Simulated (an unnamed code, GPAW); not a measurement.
# Ballistic transport through C2 in line between two Ir chains, from relaxation to T(E)

Wanted: T(E) of C2 in line between two Ir chains at a relaxed geometry in two programs, beside the unrelaxed structure.

Calculated with GPAW 26.7.0 and the unnamed code; unnamed-code plane waves; relaxation of the junction with the lead ends held, in the first sound run; inputs show where later runs differ.

**1. Set-up**

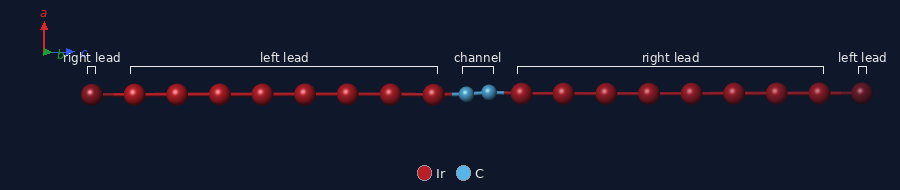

The starting structure, seen from the side, with the c axis across the page (iridium red, carbon blue). Some periodic images of atoms are drawn too.

The cell holds 18 atoms: 16 Ir and 2 C. Its edges and angles: a = 9.000 Å, b = 9.000 Å, c = 39.257 Å, α = 90.0°, β = 90.0°, γ = 90.0°. Regions: left lead, 8 atoms (8 Ir); channel, 2 atoms (2 C); right lead, 8 atoms (8 Ir). Vacuum lies along a and b. The structure is stacked along c, and the current runs across the ab planes.

**2. Relaxing the atoms**

Transmission follows bond lengths closely, so the atoms between the held lead ends are relaxed first, from a slightly shaken start that lets symmetry break.

Input file input.yaml:

```yaml
crystal:
  lattice:
    - [9.0, 0.0, 0.0]
    - [0.0, 9.0, 0.0]
    - [0.0, 0.0, 39.257]
  atoms:
    - { symbol: Ir, position: [0.5, 0.5, 0.0292941386] }
    - { symbol: Ir, position: [0.5, 0.5, 0.0878824159] }
    - { symbol: Ir, position: [0.5, 0.5, 0.1464706931] }
    - { symbol: Ir, position: [0.5, 0.5, 0.2050589704] }
    - { symbol: Ir, position: [0.5, 0.5, 0.2636472476] }
    - { symbol: Ir, position: [0.5, 0.5, 0.3222355249] }
    - { symbol: Ir, position: [0.4985588666, 0.4962330108, 0.38133875] }
    - { symbol: Ir, position: [0.4963072847, 0.5067130519, 0.4401182811] }
    - { symbol: C, position: [0.4988024569, 0.5019017191, 0.4854382065] }
    - { symbol: C, position: [0.5094465647, 0.4969224511, 0.5166072856] }
    - { symbol: Ir, position: [0.5017258021, 0.4990681632, 0.5614225729] }
    - { symbol: Ir, position: [0.5016892477, 0.5035874695, 0.6187743085] }
    - { symbol: Ir, position: [0.5, 0.5, 0.6777644751] }
    - { symbol: Ir, position: [0.5, 0.5, 0.7363527524] }
    - { symbol: Ir, position: [0.5, 0.5, 0.7949410296] }
    - { symbol: Ir, position: [0.5, 0.5, 0.8535293069] }
    - { symbol: Ir, position: [0.5, 0.5, 0.9121175841] }
    - { symbol: Ir, position: [0.5, 0.5, 0.9707058614] }
kpoints:
  mp_grid: { grid: [1, 1, 2] }
hamiltonian:
  xc: pbe
scf:
  occupations: { method: fermi_dirac, width: 0.1 }
relax:
  f_tol: 0.03
  max_steps: 80
  constraints: [{ sites: [0, 1, 2, 3, 4, 5, 12, 13, 14, 15, 16, 17] }]
```

Command:

```console
$ dft run input.yaml --threads 4 --pin off --max-ram 8192MiB --backend cpu --events-out ev --progress --plain --runs-dir out
```

Numbers of over 12 decimals in the logs are rounded to 6 here.

Log:

```text
Engine: dft, x86_64-unknown-linux-gnu
Pseudopotentials: kind: paw
Pseudopotential: Ir, paw, valence charge 17, recommended cutoff 420 eV (normal), Ir.paw
Pseudopotential: C, paw, valence charge 4, recommended cutoff 420 eV (normal), C.paw
Functional definition: PBE
  parameter kappa = 0.804
  parameter beta = 0.066725
  exchange = pbe_x(kappa = kappa, mu = beta*pi^2/3)
  correlation = pbe_c(beta = beta)
Crystal: 18 atoms, lattice volume = 3179.817 Å³
Basis set: ecut = 420 eV, 62007 PW (Γ), exchange–correlation on 128×128×540 points (8 copies of the dense FFT grid, shifted against one another)
Bands: 168, of which v1, the nominal top of the filled ones, is band 140 counted from 1 (139 counted from 0)
Symmetry: 1 space group operations
Space group: P1 (ITA 1), of the structure as read, at distance tolerance 1.5e-4 Å
k-points: 2
Non-local potential: Ir, projectors of the file, l = 0: 3, l = 1: 2, l = 2: 2, l = 3: 1
Non-local potential: C, projectors of the file, l = 0: 2, l = 1: 2, l = 2: 1
PAW form: soft (Blöchl's): semilocal exchange-correlation on the pseudo side does not see the compensation charge
PAW one-centre angular grid: Ir, 590 points (default); XC on 64 Gauss nodes
PAW one-centre angular grid: C, 110 points (default); XC on 64 Gauss nodes
Initial density: superposition of atomic densities (neutral atoms: chi_scale 0, normalization atom), corrected by the library's trained network
Initial wavefunctions: pseudopotential atomic-orbital guess
Functional: x = pbe(κ = 0.804, μ = 0.219515), c = pbe(β = 0.066725)
SCF iter   1: F=—  HF=-191402.156422 eV  |F-HF|=—  |Δ(HF+E_count)|=         —  Δρ=7.99e-3  dr2=2.97e0  ethr=1.77e-3  ⟨swp⟩=6.5  Hψ=1221  notcnv=0  defer=1
preconditioner: auto → LDOS  [metal: Δε(μ)=0.067 eV  Ē_g=3.819 eV  σ=0.100 eV  W_gap=0.17  n_scr=330 (ndim 8)  ℏωp=8.1 eV  f_vac=0.757  D(μ)=53.45/eV (n_scr^D=288)  β→1.0]
SCF iter   2: F=—  HF=-191402.216390 eV  |F-HF|=—  |Δ(HF+E_count)|=   6.00e-2  Δρ=2.68e-3  dr2=3.30e-1  ethr=1.06e-3  ⟨swp⟩=2.0  Hψ=588  notcnv=0  defer=4
SCF iter   3: F=—  HF=-191402.212247 eV  |F-HF|=—  |Δ(HF+E_count)|=   4.14e-3  Δρ=1.65e-3  dr2=1.78e-1  ethr=1.18e-4  ⟨swp⟩=2.0  Hψ=616  notcnv=0  defer=4
SCF iter   4: F=—  HF=-191402.177410 eV  |F-HF|=—  |Δ(HF+E_count)|=   3.48e-2  Δρ=5.24e-4  dr2=1.12e-2  ethr=6.37e-5  ⟨swp⟩=2.0  Hψ=433  notcnv=0  defer=4
SCF iter   5: F=—  HF=-191402.176579 eV  |F-HF|=—  |Δ(HF+E_count)|=   8.31e-4  Δρ=1.75e-4  dr2=2.62e-3  ethr=3.98e-6  ⟨swp⟩=2.0  Hψ=456  notcnv=0  defer=4
SCF iter   6: F=—  HF=-191402.176558 eV  |F-HF|=—  |Δ(HF+E_count)|=   2.10e-5  Δρ=8.73e-5  dr2=5.15e-4  ethr=9.35e-7  ⟨swp⟩=2.0  Hψ=385  notcnv=0  defer=4
SCF iter   7: F=—  HF=-191402.176550 eV  |F-HF|=—  |Δ(HF+E_count)|=   8.20e-6  Δρ=4.00e-5  dr2=1.10e-4  ethr=1.84e-7  ⟨swp⟩=1.5  Hψ=348  notcnv=0  defer=4
SCF iter   8: F=-191402.176540 eV  HF=-191402.176552 eV  |F-HF|=1.24e-5  |Δ(HF+E_count)|=   2.36e-6  Δρ=1.57e-5  dr2=1.69e-5  ethr=8.04e-9  ⟨swp⟩=3.5  Hψ=1319  notcnv=0
SCF 1 converged in 8 iterations: F = -191402.176540 eV  dr2 = 1.69e-5
  greatest PAW one-centre occupation: 1.001 electrons in one spin orbital (limit 2), on the Ir atom at site 11 (counted from 0), in its partial waves of l = 1
relax step   1: F+E_penalty+E_count = -191402.17653993 eV  Δ(F+E_penalty+E_count) = +0.000e0 eV  max|allowed force component| = 3.490e0 eV/Å  Δτ_max = 0.0000 Å  (8 SCF iters, dr2 threshold 2.25e-5 eV, accepted)
Initial density: handed on by an earlier stage of this run
Initial wavefunctions: those handed on with the density
iter 1 solved again at ethr=3.26e-4 eV; its pass at ethr=3.10e-3 eV (dr2=9.13e-1 eV) is discarded
SCF iter   1: F=—  HF=-191402.790171 eV  |F-HF|=—  |Δ(HF+E_count)|=         —  Δρ=5.11e-3  dr2=8.01e-1  ethr=3.26e-4  ⟨swp⟩=1.5  Hψ=1075  notcnv=0  defer=4
preconditioner: auto → LDOS  [metal: Δε(μ)=0.004 eV  Ē_g=3.839 eV  σ=0.100 eV  W_gap=0.01  n_scr=330 (ndim 8)  ℏωp=8.1 eV  f_vac=0.768  D(μ)=53.51/eV (n_scr^D=288)  β→1.0]
SCF iter   2: F=—  HF=-191402.685445 eV  |F-HF|=—  |Δ(HF+E_count)|=   1.05e-1  Δρ=1.84e-3  dr2=1.37e-1  ethr=2.86e-4  ⟨swp⟩=2.0  Hψ=636  notcnv=0  defer=4
SCF iter   3: F=—  HF=-191402.665593 eV  |F-HF|=—  |Δ(HF+E_count)|=   1.99e-2  Δρ=8.83e-4  dr2=4.77e-2  ethr=4.89e-5  ⟨swp⟩=2.0  Hψ=593  notcnv=0  defer=4
SCF iter   4: F=—  HF=-191402.656995 eV  |F-HF|=—  |Δ(HF+E_count)|=   8.60e-3  Δρ=2.52e-4  dr2=3.97e-3  ethr=1.70e-5  ⟨swp⟩=2.0  Hψ=465  notcnv=0  defer=4
SCF iter   5: F=—  HF=-191402.656837 eV  |F-HF|=—  |Δ(HF+E_count)|=   1.58e-4  Δρ=1.20e-4  dr2=1.03e-3  ethr=1.42e-6  ⟨swp⟩=2.0  Hψ=432  notcnv=0  defer=4
SCF iter   6: F=—  HF=-191402.656874 eV  |F-HF|=—  |Δ(HF+E_count)|=   3.69e-5  Δρ=5.64e-5  dr2=1.94e-4  ethr=3.68e-7  ⟨swp⟩=1.5  Hψ=344  notcnv=0  defer=4
SCF iter   7: F=-191402.656839 eV  HF=-191402.656871 eV  |F-HF|=3.17e-5  |Δ(HF+E_count)|=   3.10e-6  Δρ=2.40e-5  dr2=3.99e-5  ethr=3.57e-8  ⟨swp⟩=3.0  Hψ=1134  notcnv=0
SCF 2 converged in 7 iterations: F = -191402.656839 eV  dr2 = 3.99e-5
  greatest PAW one-centre occupation: 1.001 electrons in one spin orbital (limit 2), on the Ir atom at site 6 (counted from 0), in its partial waves of l = 1
relax step   2: F+E_penalty+E_count = -191402.65683899 eV  Δ(F+E_penalty+E_count) = -4.803e-1 eV  max|allowed force component| = 9.192e-1 eV/Å  Δτ_max = 0.1895 Å  (7 SCF iters, dr2 threshold 1.00e-4 eV, accepted)
iter 1 solved again at ethr=1.53e-4 eV; its pass at ethr=3.10e-3 eV (dr2=4.27e-1 eV) is discarded
SCF iter   1: F=—  HF=-191403.166031 eV  |F-HF|=—  |Δ(HF+E_count)|=         —  Δρ=3.87e-3  dr2=3.85e-1  ethr=1.53e-4  ⟨swp⟩=2.0  Hψ=1110  notcnv=0  defer=4
preconditioner: auto → LDOS  [metal: Δε(μ)=0.018 eV  Ē_g=3.835 eV  σ=0.100 eV  W_gap=0.04  n_scr=330 (ndim 8)  ℏωp=8.1 eV  f_vac=0.767  D(μ)=51.27/eV (n_scr^D=288)  β→1.0]
SCF iter   2: F=—  HF=-191403.124217 eV  |F-HF|=—  |Δ(HF+E_count)|=   4.18e-2  Δρ=1.81e-3  dr2=8.75e-2  ethr=1.37e-4  ⟨swp⟩=2.0  Hψ=628  notcnv=0  defer=4
SCF iter   3: F=—  HF=-191403.108773 eV  |F-HF|=—  |Δ(HF+E_count)|=   1.54e-2  Δρ=8.02e-4  dr2=3.55e-2  ethr=3.13e-5  ⟨swp⟩=2.0  Hψ=620  notcnv=0  defer=4
SCF iter   4: F=—  HF=-191403.105275 eV  |F-HF|=—  |Δ(HF+E_count)|=   3.50e-3  Δρ=2.57e-4  dr2=3.79e-3  ethr=1.27e-5  ⟨swp⟩=1.5  Hψ=337  notcnv=0  defer=4
SCF iter   5: F=—  HF=-191403.105018 eV  |F-HF|=—  |Δ(HF+E_count)|=   2.57e-4  Δρ=9.86e-5  dr2=6.27e-4  ethr=1.35e-6  ⟨swp⟩=2.0  Hψ=469  notcnv=0  defer=4
SCF iter   6: F=—  HF=-191403.105041 eV  |F-HF|=—  |Δ(HF+E_count)|=   2.28e-5  Δρ=4.68e-5  dr2=1.52e-4  ethr=2.24e-7  ⟨swp⟩=2.0  Hψ=336  notcnv=0  defer=4
SCF iter   7: F=-191403.105016 eV  HF=-191403.105037 eV  |F-HF|=2.12e-5  |Δ(HF+E_count)|=   4.26e-6  Δρ=2.09e-5  dr2=2.89e-5  ethr=1.89e-8  ⟨swp⟩=4.0  Hψ=1107  notcnv=0
SCF 3 converged in 7 iterations: F = -191403.105016 eV  dr2 = 2.89e-5
  greatest PAW one-centre occupation: 1.000 electrons in one spin orbital (limit 2), on the Ir atom at site 11 (counted from 0), in its partial waves of l = 1
relax step   3: F+E_penalty+E_count = -191403.10501566 eV  Δ(F+E_penalty+E_count) = -4.482e-1 eV  max|allowed force component| = 1.246e0 eV/Å  Δτ_max = 0.1950 Å  (7 SCF iters, dr2 threshold 5.28e-5 eV, accepted)
[... from here on, the SCF cycles and remarks between the steps are left out ...]
relax step   4: F+E_penalty+E_count = -191403.72154085 eV  Δ(F+E_penalty+E_count) = -6.165e-1 eV  max|allowed force component| = 1.279e0 eV/Å  Δτ_max = 0.1942 Å  (7 SCF iters, dr2 threshold 1.00e-4 eV, accepted)
relax step   5: F+E_penalty+E_count = -191404.07593616 eV  Δ(F+E_penalty+E_count) = -3.544e-1 eV  max|allowed force component| = 7.170e-1 eV/Å  Δτ_max = 0.1948 Å  (7 SCF iters, dr2 threshold 1.00e-4 eV, accepted)
relax step   6: F+E_penalty+E_count = -191404.17230152 eV  Δ(F+E_penalty+E_count) = -9.637e-2 eV  max|allowed force component| = 2.444e-1 eV/Å  Δτ_max = 0.1995 Å  (7 SCF iters, dr2 threshold 1.00e-4 eV, accepted)
relax step   7: F+E_penalty+E_count = -191404.18598642 eV  Δ(F+E_penalty+E_count) = -1.368e-2 eV  max|allowed force component| = 1.462e-1 eV/Å  Δτ_max = 0.1699 Å  (8 SCF iters, dr2 threshold 6.94e-6 eV, accepted)
relax step   8: F+E_penalty+E_count = -191404.19283606 eV  Δ(F+E_penalty+E_count) = -6.850e-3 eV  max|allowed force component| = 1.763e-1 eV/Å  Δτ_max = 0.1149 Å  (8 SCF iters, dr2 threshold 2.48e-6 eV, accepted)
relax step   9: F+E_penalty+E_count = -191404.19444170 eV  Δ(F+E_penalty+E_count) = -1.606e-3 eV  max|allowed force component| = 2.107e-2 eV/Å  Δτ_max = 0.0782 Å  (5 SCF iters, dr2 threshold 1.11e-5 eV, accepted)
relax step  10: F+E_penalty+E_count = -191404.19444681 eV  Δ(F+E_penalty+E_count) = -5.111e-6 eV  max|allowed force component| = 2.045e-2 eV/Å  Δτ_max = 0.0000 Å  (5 SCF iters, accepted)
relax step  11: F+E_penalty+E_count = -191404.19463717 eV  Δ(F+E_penalty+E_count) = -1.904e-4 eV  max|allowed force component| = 4.692e-2 eV/Å  Δτ_max = 0.0582 Å  (8 SCF iters, accepted)
relax step  12: F+E_penalty+E_count = -191404.19484172 eV  Δ(F+E_penalty+E_count) = -2.046e-4 eV  max|allowed force component| = 3.763e-2 eV/Å  Δτ_max = 0.0057 Å  (5 SCF iters, dr2 threshold 2.07e-6 eV, accepted)
relax step  13: F+E_penalty+E_count = -191404.19498608 eV  Δ(F+E_penalty+E_count) = -1.444e-4 eV  max|allowed force component| = 2.492e-3 eV/Å  Δτ_max = 0.0201 Å  (6 SCF iters, dr2 threshold 9.11e-7 eV, accepted)
relax step  14: F+E_penalty+E_count = -191404.19498614 eV  Δ(F+E_penalty+E_count) = -6.516e-8 eV  max|allowed force component| = 2.478e-3 eV/Å  Δτ_max = 0.0000 Å  (3 SCF iters, accepted)
SCF iter   1: F=—  HF=-191404.195513 eV  |F-HF|=—  |Δ(HF+E_count)|=         —  Δρ=6.61e-4  dr2=7.50e-3  ethr=3.49e-5  ⟨swp⟩=3.0  Hψ=620  notcnv=0  defer=4
preconditioner: auto → LDOS  [metal: Δε(μ)=0.027 eV  Ē_g=3.735 eV  σ=0.100 eV  W_gap=0.07  n_scr=330 (ndim 8)  ℏωp=8.1 eV  f_vac=0.765  D(μ)=50.94/eV (n_scr^D=288)  β→1.0]
SCF iter   2: F=—  HF=-191404.195051 eV  |F-HF|=—  |Δ(HF+E_count)|=   4.63e-4  Δρ=3.86e-4  dr2=4.79e-3  ethr=2.68e-6  ⟨swp⟩=3.0  Hψ=657  notcnv=0  defer=4
SCF iter   3: F=—  HF=-191404.194184 eV  |F-HF|=—  |Δ(HF+E_count)|=   8.67e-4  Δρ=1.10e-4  dr2=3.58e-4  ethr=1.71e-6  ⟨swp⟩=2.0  Hψ=551  notcnv=0  defer=4
SCF iter   4: F=—  HF=-191404.194174 eV  |F-HF|=—  |Δ(HF+E_count)|=   9.47e-6  Δρ=2.43e-5  dr2=2.23e-5  ethr=1.28e-7  ⟨swp⟩=2.0  Hψ=486  notcnv=0  defer=4
SCF iter   5: F=—  HF=-191404.195061 eV  |F-HF|=—  |Δ(HF+E_count)|=   8.86e-4  Δρ=8.51e-6  dr2=2.93e-6  ethr=7.96e-9  ⟨swp⟩=2.0  Hψ=537  notcnv=0  defer=4
SCF iter   6: F=—  HF=-191404.195062 eV  |F-HF|=—  |Δ(HF+E_count)|=   1.77e-6  Δρ=3.78e-6  dr2=4.78e-7  ethr=1.05e-9  ⟨swp⟩=2.0  Hψ=491  notcnv=0  defer=4
SCF iter   7: F=-191404.195062 eV  HF=-191404.195063 eV  |F-HF|=4.89e-8  |Δ(HF+E_count)|=   7.51e-8  Δρ=1.29e-6  dr2=8.07e-8  ethr=3.57e-11  ⟨swp⟩=4.5  Hψ=1074  notcnv=0
SCF 15 converged in 7 iterations: F = -191404.195062 eV  dr2 = 8.07e-8
relax step  15: F+E_penalty+E_count = -191404.19506246 eV  Δ(F+E_penalty+E_count) = -7.632e-5 eV  max|allowed force component| = 1.236e-2 eV/Å  Δτ_max = 0.0397 Å  (7 SCF iters, accepted)
SCF converged after 7 iterations
Free energy (F): -191404.195062 eV
Harris-Foulkes:  -191404.195063 eV  (|F-HF|=4.89e-8)
Internal energy: -191402.587188 eV  (E = F + TS)
E sigma→0 (E₀):  -191403.391125 eV
Entropy (-TS):   -1.607874 eV (-89.326 meV/atom)
Fermi energy:    -3.510034 eV
--- Per-component energies (eV) ---
  E_band       = -8873.403508
  E_kinetic    = 10066.245380
  E_local      = -86040.456902  (includes V_loc(G=0)·N_el)
  E_nonlocal   = 1278.848253
  E_hartree    = 37188.249139
  E_xc         = -4303.881490
  E_vxc        = -4808.547921  (∫ρ·V_xc dr)
  E_paw        = -147787.253627  (= ΣΔE_a)
  E_vpaw       = -3745.988852  (= ΣTr[D̂ρ^β])
  E_aug_tail   = 0.001066  (compensation charges beyond the density's cutoff)
  E_ewald      = -1804.339008
  E_smearing   = -1.607874  (= −TS)
  E_closure    = 0.000000  (closes the sum)
  Σ components = -191404.195062   (vs F -191404.195062, Δ=0.00e0)
--- Forces (eV/Å), atoms counted from 1 ---
  atom   1  Ir    -0.00897727    -0.04924422     0.08817915
  atom   2  Ir    -0.00127988    -0.01983755     0.03641948
  atom   3  Ir    -0.00504467    -0.01079474    -0.20578733
  atom   4  Ir     0.00600717     0.01192663     0.14618092
  atom   5  Ir    -0.02774046    -0.24622799     0.49306749
  atom   6  Ir     0.04234809     0.33837165     1.13522165
  atom   7  Ir    -0.00051235     0.01057746    -0.00384967
  atom   8  Ir    -0.00050438    -0.01128147     0.01236311
  atom   9  C      0.00037367     0.00370226    -0.00034184
  atom  10  C      0.00050917    -0.00184728    -0.00974664
  atom  11  Ir    -0.00104850     0.00188413    -0.00743381
  atom  12  Ir    -0.00053148    -0.00045154     0.00831875
  atom  13  Ir    -0.06947944    -0.33506186    -1.13472356
  atom  14  Ir     0.05279919     0.24107581    -0.49258475
  atom  15  Ir     0.00180745    -0.01365780    -0.14627662
  atom  16  Ir    -0.00125677     0.01189681     0.20536353
  atom  17  Ir     0.00515340     0.01906741    -0.03601100
  atom  18  Ir     0.00736979     0.04976487    -0.08834639
  max |Σ_I F_I| component: 1.37e-4 eV/Å
--- Relaxed structure (15 steps of the walk, 15 accepted, 0 SCFs on fresh bases) ---
  F+E_penalty+E_count = -191404.19506246 eV   max|allowed force component| = 1.236e-2 eV/Å
  atoms:
    - { symbol: Ir, position: [0.5, 0.5, 0.0292941386] }
    - { symbol: Ir, position: [0.5, 0.5, 0.0878824159] }
    - { symbol: Ir, position: [0.5, 0.5, 0.1464706931] }
    - { symbol: Ir, position: [0.5, 0.5, 0.205059] }
    - { symbol: Ir, position: [0.5, 0.5, 0.263647] }
    - { symbol: Ir, position: [0.5, 0.5, 0.3222355249] }
    - { symbol: Ir, position: [0.492463, 0.426841, 0.381191] }
    - { symbol: Ir, position: [0.506210, 0.542671, 0.435760] }
    - { symbol: C, position: [0.502304, 0.506204, 0.483088] }
    - { symbol: C, position: [0.500231, 0.493512, 0.516882] }
    - { symbol: Ir, position: [0.492264, 0.457625, 0.564197] }
    - { symbol: Ir, position: [0.516362, 0.571420, 0.618787] }
    - { symbol: Ir, position: [0.5, 0.5, 0.677764] }
    - { symbol: Ir, position: [0.5, 0.5, 0.736353] }
    - { symbol: Ir, position: [0.5, 0.5, 0.794941] }
    - { symbol: Ir, position: [0.5, 0.5, 0.8535293069] }
    - { symbol: Ir, position: [0.5, 0.5, 0.912118] }
    - { symbol: Ir, position: [0.5, 0.5, 0.9707058614] }
```

Run time: 2.1 min. Hardware: 4 threads of Intel Xeon Platinum 8559C (Emerald Rapids), shared host; peak memory 4.7 GiB; 7.9 min of CPU time.

The steps of the relaxation:

| step | energy less that of the first step (eV) | largest force component (eV/Å) |
| --- | --- | --- |
| 1 | 0.0000 | 3.4901 |
| 2 | -0.4803 | 0.9192 |
| 3 | -0.9285 | 1.2463 |
| 4 | -1.5450 | 1.2789 |
| 5 | -1.8994 | 0.7170 |
| 6 | -1.9958 | 0.2444 |
| 7 | -2.0094 | 0.1462 |
| 8 | -2.0163 | 0.1763 |
| 9 | -2.0179 | 0.0211 |
| 10 | -2.0179 | 0.0205 |
| 11 | -2.0181 | 0.0469 |
| 12 | -2.0183 | 0.0376 |
| 13 | -2.0184 | 0.0025 |
| 14 | -2.0184 | 0.0025 |
| 15 | -2.0185 | 0.0124 |

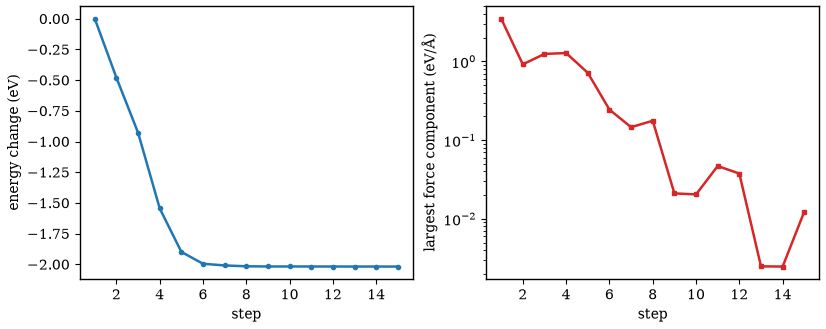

Energy and largest force along the relaxation.

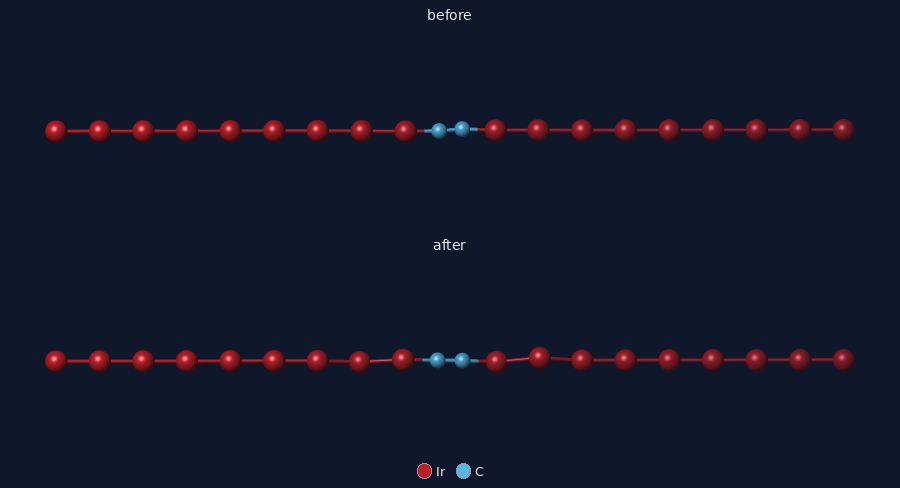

Before and after, at one scale.

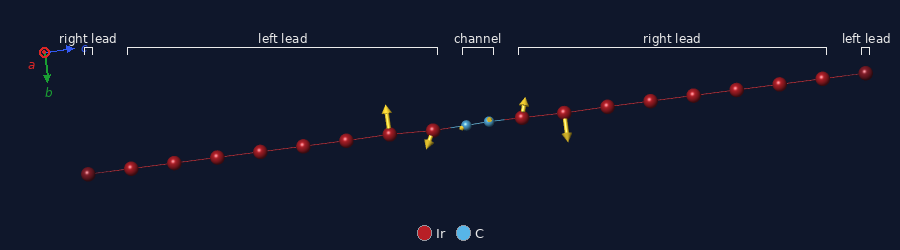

Displacements in the relaxation, exaggerated; the longest in the cell stands for 0.63 Å. Some periodic images of atoms are drawn too.

The atoms that moved most (Å):

| atom | dx | dy | dz | length |
| --- | --- | --- | --- | --- |
| Ir7 | -0.055 | -0.625 | -0.006 | 0.627 |
| Ir12 | 0.132 | 0.610 | 0.000 | 0.625 |
| Ir11 | -0.085 | -0.373 | 0.109 | 0.398 |
| Ir8 | 0.089 | 0.324 | -0.171 | 0.377 |
| C9 | 0.032 | 0.039 | -0.092 | 0.105 |
| C10 | -0.083 | -0.031 | 0.011 | 0.089 |

Final coordinates:

```cif
data_structure
_symmetry_space_group_name_H-M 'P 1'
_symmetry_Int_Tables_number 1
_cell_length_a 9.0000
_cell_length_b 9.0000
_cell_length_c 39.2570
_cell_angle_alpha 90.000
_cell_angle_beta 90.000
_cell_angle_gamma 90.000
_cell_volume 3179.82
loop_
_atom_site_label
_atom_site_type_symbol
_atom_site_fract_x
_atom_site_fract_y
_atom_site_fract_z
_atom_site_occupancy
Ir1 Ir 0.50000 0.50000 0.02929 1
Ir2 Ir 0.50000 0.50000 0.08788 1
Ir3 Ir 0.50000 0.50000 0.14647 1
Ir4 Ir 0.50000 0.50000 0.20506 1
Ir5 Ir 0.50000 0.50000 0.26365 1
Ir6 Ir 0.50000 0.50000 0.32224 1
Ir7 Ir 0.49246 0.42684 0.38119 1
Ir8 Ir 0.50621 0.54267 0.43576 1
C9 C 0.50230 0.50620 0.48309 1
C10 C 0.50023 0.49351 0.51688 1
Ir11 Ir 0.49226 0.45763 0.56420 1
Ir12 Ir 0.51636 0.57142 0.61879 1
Ir13 Ir 0.50000 0.50000 0.67776 1
Ir14 Ir 0.50000 0.50000 0.73635 1
Ir15 Ir 0.50000 0.50000 0.79494 1
Ir16 Ir 0.50000 0.50000 0.85353 1
Ir17 Ir 0.50000 0.50000 0.91212 1
Ir18 Ir 0.50000 0.50000 0.97071 1
```

Numbers from this step:

```yaml
free_energy: -191404.1951 eV
smearing_term_ts: 1.608 eV
symmetry_operations: 1
```

The relaxation lowered the energy of the cell by 2.02 eV.

[end of part 1 of 4]

[Logs are printed without paths, hosts, clocks, repeated set-up lines and the standing remarks that a program may print on its own settings, such as how far it seeks lower states.]

[Hosts, paths, dates, database ids (printed as entryN), source tags and the programs' standing remarks are cut or masked in the printed files.]
